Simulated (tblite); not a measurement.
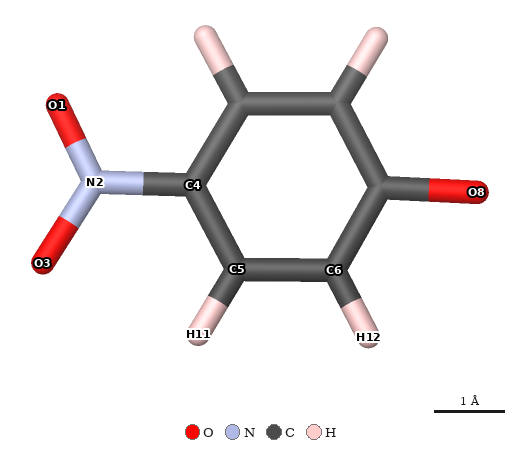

Starting structure of C6H4NO3 (charge −1). A stick model, seen face on.

Computed with GFN2-xTB geometry optimisation, gas phase (tblite).

```xyz
14

O     2.7191    1.3689   -0.4114
N     2.2706    0.2135   -0.2948
O     3.0949   -0.9048   -0.3073
C     0.8654    0.0756   -0.1175
C     0.3160   -1.1884    0.0434
C    -1.0730   -1.2964    0.2046
C    -1.8303   -0.1422    0.2209
O    -3.2034   -0.3035    0.4028
C    -1.2943    1.1165    0.0823
C     0.0829    1.2069   -0.0845
H     0.9430   -2.0915    0.0170
H    -1.4945   -2.2891    0.3221
H    -1.9219    2.0231    0.1072
H     0.5249    2.2109   -0.2069
```

Predict the outcome.

Answer. After 21 geometry steps the energy has fallen by 29.6 kcal/mol. O3 moves most after the best rigid fit: 0.15 Å. By element the largest moves are O 0.15 Å, C 0.10 Å, H 0.04 Å, N 0.02 Å. Some distances before and after: C7–O8 1.394 → 1.245 Å, N2–O3 1.389 → 1.242 Å, C6–C7 1.381 → 1.445 Å, C5–C6 1.402 → 1.357 Å. Bond angles that change, for instance: C6–C7–C9 123.4° → 114.8°, C7–C6–H12 123.4° → 117.0°, C6–C7–O8 116.4° → 122.6°.

Final geometry:

```xyz
14

O     2.7611    1.3307   -0.4174
N     2.2623    0.2013   -0.2851
O     2.9675   -0.8207   -0.3029
C     0.8997    0.0797   -0.1146
C     0.3041   -1.1902    0.0372
C    -1.0366   -1.3129    0.2050
C    -1.9215   -0.1708    0.2391
O    -3.1526   -0.2797    0.3934
C    -1.2675    1.1081    0.0806
C     0.0736    1.2230   -0.0875
H     0.9509   -2.0573    0.0139
H    -1.4901   -2.2888    0.3205
H    -1.8978    1.9879    0.1010
H     0.5462    2.1892   -0.2055
```

The end point in the same view:

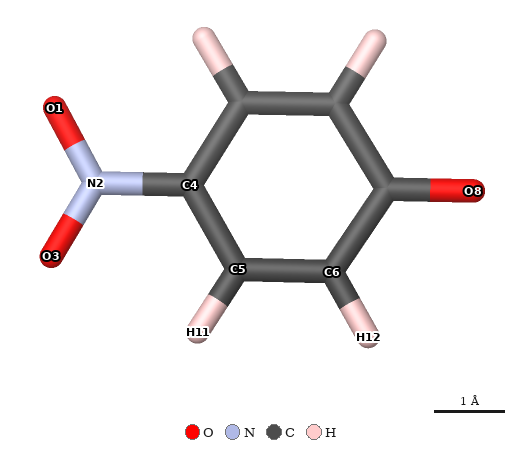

Timing: the GFN2-xTB geometry optimisation behind this (14 atoms in its input) took 0.13 s of wall time on one thread of Arm Neoverse V1, with a peak memory of 0.18 GiB. The host was shared, so the time is rough.
